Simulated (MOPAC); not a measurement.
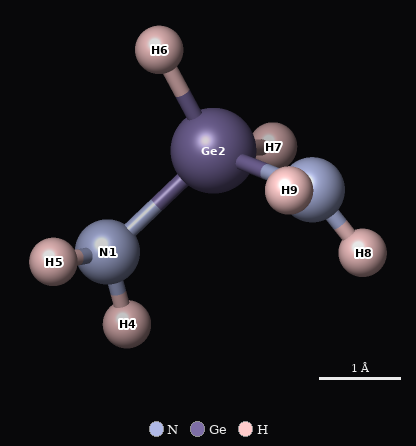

*The input geometry (ball-and-stick view, seen at a tilt; atoms are numbered from 1 in the order of the input). Sticks mark near contacts.*

# Frequency calculation of GeN2H6 (part 1 of 2)

- system: GeN2H6, SMILES [NH2][GeH2][NH2]
- method: PM6-D3H4, closed shell, dispersion D3H4 (MOPAC 23.2.5)

The geometry was optimised with PM6-D3H4.

### What the program printed
```
MOPAC v23.2.5
PM6-D3H4 CALCULATION RESULTS

 *  PM6-D3H4   - CORRECT DISPERSION AND HYDROGEN BOND TERMS USING THE D3H4 METHOD
 *  FORCE      - FORCE CALCULATION SPECIFIED
 *  THREADS=1  - MULTI-THREADING NOT USED
 *  AUX        - OUTPUT AUXILIARY INFORMATION
 *  THERMO     - THERMODYNAMIC QUANTITIES TO BE CALCULATED
THERMO(200,600,200) FORCE PM6-D3H4 AUX(PRECISION=9) THREADS=1

   ATOM   CHEMICAL          X               Y               Z
  NUMBER   SYMBOL      (ANGSTROMS)     (ANGSTROMS)     (ANGSTROMS)

     1       N         -0.95753300  *   0.62290300  *  -1.05307700  *
     2      Ge          0.56043100  *   0.28469900  *  -0.09245000  *
     3       N          0.29642000  *  -1.01504600  *   1.16551500  *
     4       H         -1.29193600  *  -0.09043900  *  -1.70069900  *
     5       H         -1.73767200  *   1.08239700  *  -0.58369400  *
     6       H          0.88190700  *   1.55142500  *   0.66123600  *
     7       H          1.57172200  *  -0.26327000  *  -1.06868200  *
     8       H          0.15055800  *  -1.97394200  *   0.85034900  *
     9       H         -0.29616300  *  -0.80186000  *   1.96769100  *

          CARTESIAN COORDINATES

    NO.       ATOM           X           Y           Z

     1         N         -0.9575      0.6229     -1.0531
     2        Ge          0.5604      0.2847     -0.0924
     3         N          0.2964     -1.0150      1.1655
     4         H         -1.2919     -0.0904     -1.7007
     5         H         -1.7377      1.0824     -0.5837
     6         H          0.8819      1.5514      0.6612
     7         H          1.5717     -0.2633     -1.0687
     8         H          0.1506     -1.9739      0.8503
     9         H         -0.2962     -0.8019      1.9677

           Empirical Formula: H6 N2 Ge  =     9 atoms

      MOLECULAR POINT GROUP   :   C2v

      RHF CALCULATION, NO. OF DOUBLY OCCUPIED LEVELS = 10

          HEAT OF FORMATION =      13.054469 KCALS/MOLE

          CARTESIAN COORDINATE DERIVATIVES

   NUMBER  ATOM         X            Y            Z

     1       N      0.007525     0.003252     0.001669
     2      Ge     -0.001533    -0.002776    -0.010613
     3       N      0.008480    -0.003970     0.003567
     4       H     -0.000651     0.003906     0.009223
     5       H     -0.004043    -0.000161    -0.003616
     6       H      0.009059    -0.003924     0.000660
     7       H     -0.006197     0.004300    -0.001478
     8       H     -0.004306    -0.002960     0.000247
     9       H     -0.008333     0.002332     0.000341

 DIPOLE           X         Y         Z       TOTAL
 POINT-CHG.     0.533    -0.790     0.000     0.954
 HYBRID        -1.143     1.690    -0.000     2.040
 SUM           -0.609     0.900    -0.000     1.087

          GRADIENT NORM =   0.02613

          MOLECULAR WEIGHT =  106.65

          ROTATIONAL CONSTANTS IN CM(-1)

          A =    0.46747424   B =    0.20369953   C =    0.15856285

           PRINCIPAL MOMENTS OF INERTIA IN UNITS OF 10**(-40)*GRAM-CM**2

          A =       59.8808   B =      137.4218   C =      176.5404

          ORIENTATION OF MOLECULE IN FORCE CALCULATION

    NO.       ATOM         X         Y         Z

     1          N      -1.6527   -0.2595   -0.0000
     2         Ge       0.1753   -0.2595   -0.0000
     3          N       0.8576    1.4364   -0.0000
     4          H      -2.1387    0.0545    0.8398
     5          H      -2.1389    0.0536   -0.8400
     6          H       0.6039   -0.8937   -1.3000
     7          H       0.6034   -0.8933    1.3003
     8          H       0.7483    2.0042    0.8401
     9          H       0.7476    2.0046   -0.8398

    FIRST DERIVATIVES WILL BE USED IN THE CALCULATION OF SECOND DERIVATIVES

          ESTIMATED TIME TO COMPLETE CALCULATION =        0.42 SECONDS

    FOR POINT-GROUP C2v  THERE ARE   4 UNIQUE SYMMETRY FUNCTIONS.

 STEP:   1 TIME =     0.00 SECS, INTEGRAL =      0.00 TIME LEFT: 172799.99
 STEP:   2 TIME =     0.00 SECS, INTEGRAL =      0.01 TIME LEFT: 172799.98
 STEP:   3 TIME =     0.00 SECS, INTEGRAL =      0.01 TIME LEFT: 172799.98
 STEP:   4 TIME =     0.00 SECS, INTEGRAL =      0.02 TIME LEFT: 172799.98
 STEP:   5 TIME =     0.00 SECS, INTEGRAL =      0.02 TIME LEFT: 172799.97
 STEP:   6 TIME =     0.00 SECS, INTEGRAL =      0.02 TIME LEFT: 172799.97
 STEP:   7                       INTEGRAL =      0.02 TIME LEFT: 172799.97
 STEP:   8                       INTEGRAL =      0.02 TIME LEFT: 172799.97
 STEP:   9                       INTEGRAL =      0.02 TIME LEFT: 172799.97
 STEP:  10 TIME =     0.00 SECS, INTEGRAL =      0.03 TIME LEFT: 172799.96
 STEP:  11 TIME =     0.00 SECS, INTEGRAL =      0.03 TIME LEFT: 172799.96
 STEP:  12 TIME =     0.00 SECS, INTEGRAL =      0.04 TIME LEFT: 172799.96
 STEP:  13                       INTEGRAL =      0.04 TIME LEFT: 172799.96
 STEP:  14                       INTEGRAL =      0.04 TIME LEFT: 172799.96
 STEP:  15                       INTEGRAL =      0.04 TIME LEFT: 172799.96
 STEP:  16 TIME =     0.00 SECS, INTEGRAL =      0.04 TIME LEFT: 172799.95
 STEP:  17 TIME =     0.00 SECS, INTEGRAL =      0.04 TIME LEFT: 172799.95
 STEP:  18 TIME =     0.00 SECS, INTEGRAL =      0.05 TIME LEFT: 172799.95
 STEP:  19                       INTEGRAL =      0.05 TIME LEFT: 172799.95
 STEP:  20                       INTEGRAL =      0.05 TIME LEFT: 172799.95
 STEP:  21                       INTEGRAL =      0.05 TIME LEFT: 172799.95
 STEP:  22                       INTEGRAL =      0.05 TIME LEFT: 172799.95
 STEP:  23                       INTEGRAL =      0.05 TIME LEFT: 172799.95
 STEP:  24                       INTEGRAL =      0.05 TIME LEFT: 172799.95
 STEP:  25                       INTEGRAL =      0.05 TIME LEFT: 172799.95
 STEP:  26                       INTEGRAL =      0.05 TIME LEFT: 172799.95
 STEP:  27                       INTEGRAL =      0.05 TIME LEFT: 172799.95

(To convert to Hartree/Bohr^2, multiply by (10^(-21) x N x a0^2)/(4.184 x 627.51) =  0.0642)

           FORCE MATRIX IN MILLIDYNES/ANGSTROM

                  N  1      Ge  2       N  3       H  4       H  5       H  6
 ------------------------------------------------------------------------------
     N    1   8.859179
    Ge    2   2.267424   7.847806
     N    3   0.289578   2.267683   8.859179
     H    4   4.023892   0.486275   0.048442   4.639361
     H    5   4.023771   0.486039   0.048754   0.815640   4.639361
     H    6   0.274296   2.811113   0.274320   0.068446   0.014240   3.256451
     H    7   0.274097   2.810878   0.274011   0.014341   0.068404   0.226184
     H    8   0.048754   0.486236   4.023771   0.016357   0.014570   0.068565
     H    9   0.048712   0.485896   4.023790   0.014570   0.016357   0.014167

                  H  7       H  8       H  9
 ------------------------------------------
     H    7   3.256451
     H    8   0.014240   4.639361
     H    9   0.068446   0.815640   4.639361

          HEAT OF FORMATION =      13.054469 KCALS/MOLE

          ZERO POINT ENERGY      38.872 KCAL/MOL

           NORMAL COORDINATE ANALYSIS (Total motion = 1 Angstrom)

   Root No.       1         2         3         4         5         6         7         8

                 1 A1      1 A2      1 B1      2 B1      1 B2      2 A1      2 B2      2 A2

                 200.7     214.6     228.3     490.4     538.2     575.2     636.4     639.8

           1    0.0154   -0.0000   -0.0000   -0.0000    0.0642    0.1041    0.0354    0.0000
           2    0.1095    0.0000   -0.0000    0.0000    0.0347    0.0406   -0.0185   -0.0000
           3    0.0000    0.0027    0.0298   -0.0135    0.0000    0.0000   -0.0000   -0.0086
           4    0.0205   -0.0000    0.0000   -0.0000   -0.0186   -0.0100   -0.0162    0.0000
           5   -0.0304   -0.0000    0.0000   -0.0000   -0.0126    0.0148   -0.0109    0.0000
           6   -0.0000    0.0000   -0.0097    0.0129   -0.0000    0.0000   -0.0000    0.0000
           7   -0.1073    0.0000   -0.0000    0.0000    0.0561   -0.0766   -0.0040   -0.0000
           8    0.0266   -0.0000   -0.0000   -0.0000    0.0466   -0.0814    0.0398    0.0000
           9   -0.0000   -0.0027    0.0298   -0.0135    0.0000   -0.0000    0.0000    0.0086
          10    0.0499   -0.0002    0.0254   -0.0480   -0.0347   -0.0078    0.0955   -0.0642
          11    0.1621    0.2271    0.2151    0.0379   -0.1764   -0.1846    0.1140   -0.0243
          12    0.0000   -0.0826   -0.0356   -0.0579    0.0113    0.0093   -0.0037   -0.0402
          13    0.0499    0.0002   -0.0254    0.0480   -0.0347   -0.0078    0.0955    0.0642
          14    0.1621   -0.2271   -0.2151   -0.0378   -0.1764   -0.1846    0.1140    0.0242
          15   -0.0000   -0.0827   -0.0356   -0.0579   -0.0113   -0.0093    0.0037   -0.0402
          16    0.0178   -0.0116    0.0142   -0.1496    0.0460    0.0029    0.1266   -0.2754
          17   -0.0264   -0.0079   -0.0210    0.2214    0.0311   -0.0043    0.0855   -0.1861
          18    0.0002   -0.0000    0.0068   -0.1604    0.0000    0.0077    0.0000   -0.0000
          19    0.0178    0.0116   -0.0142    0.1496    0.0460    0.0029    0.1266    0.2754
          20   -0.0264    0.0079    0.0210   -0.2214    0.0311   -0.0043    0.0855    0.1861
          21   -0.0002    0.0000    0.0068   -0.1604    0.0000   -0.0077    0.0000    0.0000
          22   -0.1690    0.2106   -0.2091   -0.0172   -0.1766    0.1742    0.1414   -0.0465
          23    0.0142   -0.0850    0.0568    0.0587    0.0336   -0.0617    0.0460   -0.0505
          24    0.0000    0.0826   -0.0356   -0.0579   -0.0113    0.0093    0.0037    0.0402
          25   -0.1690   -0.2106    0.2091    0.0172   -0.1766    0.1742    0.1414    0.0465
          26    0.0142    0.0850   -0.0567   -0.0586    0.0336   -0.0617    0.0460    0.0505
          27   -0.0000    0.0826   -0.0356   -0.0579    0.0113   -0.0093   -0.0037    0.0402

   Root No.       9        10        11        12        13        14        15        16

                 3 A1      3 B2      4 A1      3 A2      3 B1      5 A1      4 B2      4 B1

                 713.6     790.2     834.7     948.3     963.9    1667.7    1675.7    2311.8

           1   -0.0312   -0.0433    0.0257   -0.0000   -0.0000    0.0243   -0.0242   -0.0000
           2    0.0237    0.0175   -0.0157    0.0000    0.0000   -0.0096    0.0094    0.0000
           3   -0.0000   -0.0000   -0.0000    0.0301    0.0316   -0.0000   -0.0000   -0.0017
           4    0.0089    0.0041   -0.0013   -0.0000   -0.0000    0.0005    0.0001    0.0000
           5   -0.0132    0.0028    0.0019   -0.0000   -0.0000   -0.0008    0.0000    0.0000
           6   -0.0000   -0.0000   -0.0000    0.0000   -0.0086   -0.0000    0.0000   -0.0103
           7   -0.0104    0.0000    0.0049    0.0000    0.0000   -0.0002   -0.0003    0.0000
           8    0.0378   -0.0467   -0.0297    0.0000   -0.0000   -0.0261   -0.0260   -0.0000
           9    0.0000    0.0000   -0.0000   -0.0301    0.0316    0.0000   -0.0000   -0.0017
          10   -0.0928   -0.0566    0.0597   -0.1788   -0.1906   -0.1810    0.1818    0.0074
          11   -0.1132   -0.0358    0.0718   -0.0268   -0.0306    0.0805   -0.0782    0.0006
          12    0.0045    0.0056   -0.0056   -0.0731   -0.0773   -0.1209    0.1207   -0.0036
          13   -0.0928   -0.0566    0.0597    0.1788    0.1906   -0.1810    0.1818   -0.0074
          14   -0.1132   -0.0358    0.0718    0.0268    0.0306    0.0805   -0.0782   -0.0006
          15   -0.0045   -0.0056    0.0056   -0.0731   -0.0773    0.1209   -0.1207   -0.0036
          16   -0.0782    0.2622   -0.1369    0.0662    0.0228    0.0017   -0.0086   -0.1445
          17    0.1157    0.1771    0.2027    0.0448   -0.0337   -0.0026   -0.0058    0.2139
          18   -0.0781    0.0000   -0.1396    0.0000    0.0258    0.0088    0.0000    0.4008
          19   -0.0782    0.2622   -0.1369   -0.0662   -0.0228    0.0017   -0.0086    0.1445
          20    0.1157    0.1771    0.2026   -0.0448    0.0337   -0.0026   -0.0058   -0.2139
          21    0.0781    0.0000    0.1396   -0.0000    0.0258   -0.0088    0.0000    0.4008
          22    0.1396   -0.0543   -0.0889   -0.0916    0.0996   -0.0072   -0.0047   -0.0033
          23    0.0438   -0.0391   -0.0286   -0.1559    0.1654    0.1980    0.1979   -0.0066
          24    0.0045   -0.0056   -0.0056    0.0731   -0.0773   -0.1208   -0.1207   -0.0036
          25    0.1396   -0.0543   -0.0889    0.0916   -0.0995   -0.0072   -0.0047    0.0033
          26    0.0438   -0.0391   -0.0286    0.1559   -0.1654    0.1980    0.1978    0.0066
          27   -0.0045    0.0056    0.0056    0.0731   -0.0773    0.1209    0.1207   -0.0036

   Root No.      17        18        19        20        21

                 6 A1      4 A2      5 B1      5 B2      7 A1

                2383.4    2778.0    2780.0    2908.1    2912.1

           1   -0.0017    0.0000   -0.0000   -0.0133    0.0135
           2    0.0010    0.0000    0.0000    0.0077   -0.0075
           3   -0.0000   -0.0268   -0.0267    0.0000    0.0000
           4   -0.0031   -0.0000   -0.0000   -0.0003    0.0002
           5    0.0045   -0.0000   -0.0000   -0.0002   -0.0003
           6    0.0000   -0.0000   -0.0003   -0.0000    0.0000
           7   -0.0003    0.0000    0.0000    0.0022    0.0019
           8    0.0019   -0.0000   -0.0000   -0.0152   -0.0154
           9   -0.0000    0.0268   -0.0267    0.0000   -0.0000
          10   -0.0094   -0.1200   -0.1187    0.1018   -0.1014
          11   -0.0007    0.0714    0.0709   -0.0560    0.0559
          12   -0.0023    0.1906    0.1890   -0.2124    0.2122
          13   -0.0094    0.1200    0.1187    0.1018   -0.1014
          14   -0.0007   -0.0715   -0.0709   -0.0560    0.0559
          15    0.0023    0.1906    0.1890    0.2124   -0.2122
          16    0.1294   -0.0004   -0.0018    0.0002   -0.0003
          17   -0.1916   -0.0003    0.0027    0.0002    0.0004
          18   -0.4161   -0.0000    0.0036   -0.0000    0.0006
          19    0.1294    0.0004    0.0018    0.0002   -0.0003
          20   -0.1916    0.0003   -0.0027    0.0001    0.0004
          21    0.4161   -0.0000    0.0036   -0.0000   -0.0006
          22    0.0041    0.0215   -0.0214   -0.0139   -0.0140
          23    0.0084   -0.1380    0.1365    0.1153    0.1149
          24   -0.0023   -0.1906    0.1890    0.2124    0.2122
          25    0.0041   -0.0215    0.0214   -0.0139   -0.0140
          26    0.0084    0.1380   -0.1365    0.1154    0.1150
          27    0.0023   -0.1906    0.1890   -0.2124   -0.2122

           MASS-WEIGHTED COORDINATE ANALYSIS (NORMAL COORDINATES)

   Root No.       1         2         3         4         5         6         7         8

                 1 A1      1 A2      1 B1      2 B1      1 B2      2 A1      2 B2      2 A2

                 200.7     214.6     228.3     490.4     538.2     575.2     636.4     639.8

           1    0.0772   -0.0000   -0.0000   -0.0000    0.4228    0.5449    0.2903    0.0000
           2    0.5484    0.0000   -0.0000    0.0000    0.2284    0.2126   -0.1518   -0.0000
           3    0.0000    0.0206    0.2342   -0.1029    0.0000    0.0000   -0.0000   -0.0640
           4    0.2343   -0.0000    0.0000   -0.0000   -0.2793   -0.1194   -0.3015    0.0000
           5   -0.3468   -0.0000    0.0000   -0.0000   -0.1887    0.1767   -0.2037    0.0000
           6   -0.0000    0.0000   -0.1738    0.2234   -0.0000    0.0000   -0.0000    0.0000
           7   -0.5376    0.0000   -0.0000    0.0000    0.3697   -0.4007   -0.0325   -0.0000
           8    0.1330   -0.0000   -0.0000   -0.0000    0.3070   -0.4262    0.3260    0.0000
           9   -0.0000   -0.0207    0.2342   -0.1029    0.0000   -0.0000    0.0000    0.0640
          10    0.0671   -0.0005    0.0534   -0.0980   -0.0613   -0.0110    0.2098   -0.1289
          11    0.2178    0.4693    0.4528    0.0773   -0.3117   -0.2592    0.2506   -0.0487
          12    0.0000   -0.1708   -0.0749   -0.1183    0.0199    0.0131   -0.0082   -0.0806
          13    0.0671    0.0005   -0.0534    0.0980   -0.0613   -0.0110    0.2098    0.1289
          14    0.2178   -0.4692   -0.4528   -0.0773   -0.3117   -0.2592    0.2506    0.0487
          15   -0.0000   -0.1708   -0.0749   -0.1183   -0.0199   -0.0131    0.0082   -0.0806
          16    0.0240   -0.0240    0.0298   -0.3056    0.0813    0.0040    0.2782   -0.5527
          17   -0.0355   -0.0162   -0.0441    0.4523    0.0549   -0.0060    0.1879   -0.3734
          18    0.0003   -0.0000    0.0143   -0.3276    0.0000    0.0108    0.0000   -0.0000
          19    0.0239    0.0240   -0.0298    0.3056    0.0813    0.0040    0.2782    0.5527
          20   -0.0355    0.0162    0.0441   -0.4523    0.0549   -0.0060    0.1879    0.3734
          21   -0.0003    0.0000    0.0143   -0.3276    0.0000   -0.0108    0.0000    0.0000
          22   -0.2271    0.4352   -0.4400   -0.0351   -0.3121    0.2445    0.3108   -0.0933
          23    0.0191   -0.1756    0.1194    0.1198    0.0594   -0.0866    0.1011   -0.1014
          24    0.0000    0.1708   -0.0749   -0.1183   -0.0199    0.0131    0.0082    0.0806
          25   -0.2271   -0.4352    0.4400    0.0351   -0.3121    0.2445    0.3108    0.0933
          26    0.0191    0.1756   -0.1194   -0.1198    0.0594   -0.0866    0.1011    0.1015
          27   -0.0000    0.1708   -0.0749   -0.1183    0.0199   -0.0131   -0.0082    0.0806

   Root No.       9        10        11        12        13        14        15        16

                 3 A1      3 B2      4 A1      3 A2      3 B1      5 A1      4 B2      4 B1

                 713.6     790.2     834.7     948.3     963.9    1667.7    1675.7    2311.8
```

Run time: the MOPAC run behind this (9 atoms in its input) needed 0.08 s (wall time) on one thread of Arm Neoverse N1. The command was `mopac job.mop`. The host was shared with other jobs, which can slow a run.
